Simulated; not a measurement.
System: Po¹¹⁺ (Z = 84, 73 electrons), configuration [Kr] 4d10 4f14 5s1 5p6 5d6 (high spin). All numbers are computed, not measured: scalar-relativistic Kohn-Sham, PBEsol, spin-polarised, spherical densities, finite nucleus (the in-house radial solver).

Wanted: the number of electrons inside radius r (solid) and the radial density 4πr²ρ (dashed).

The count levels off at 73 electrons. Half of them lie within 0.311 bohr, 90 % within 0.897 bohr and 99 % within 1.48 bohr. The radial density has minima at 0.0199, 0.0852 and 0.241 bohr, where the count stands at 1.9, 10.9 and 30.0; these part the shells that the density resolves.

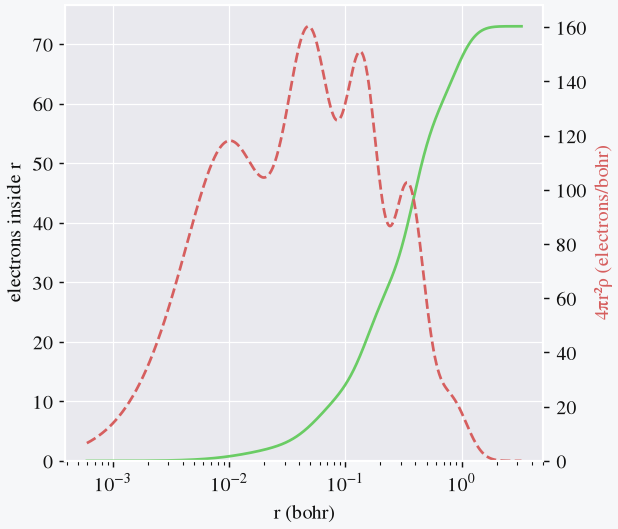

The run behind this took 0.25 s of wall time on one thread (processor not recorded).
